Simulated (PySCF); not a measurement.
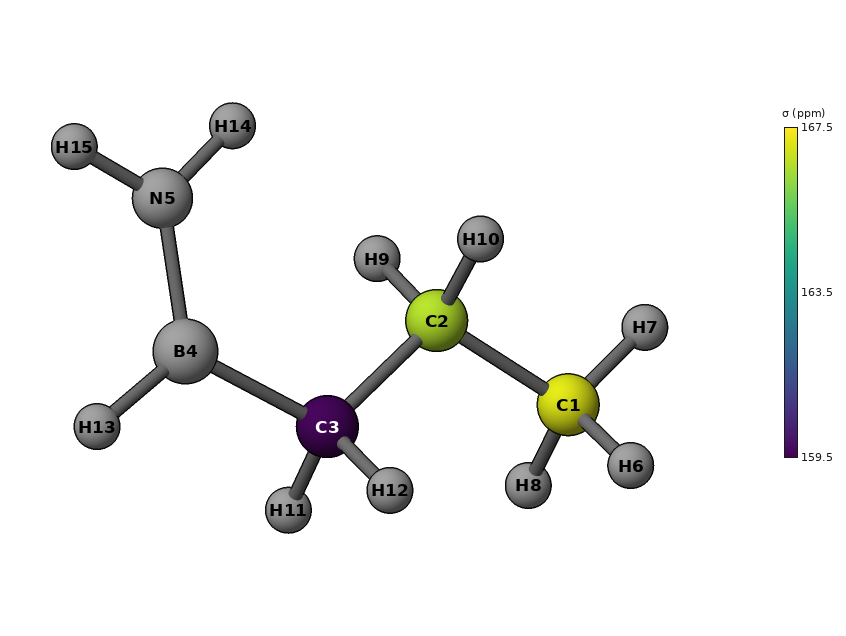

Atoms are coloured by their isotropic NMR shieldings (C only, the others grey). Geometry: an end point of a reaction path computed with GFN2-xTB. Level of theory: GIAO PBE0/pcSseg-1 NMR shielding, non-relativistic, gas phase (PySCF 2.14.0).

Give the isotropic NMR shieldings of the C atoms atom by atom.

| atom | σ (ppm) |
| --- | --- |
| C1 | 167.1 |
| C2 | 166.6 |
| C3 | 159.7 |

Run time: the PBE0/pcSseg-1 NMR shielding run behind this (15 atoms in its input) took 45 s (wall time) on one thread (processor not recorded).
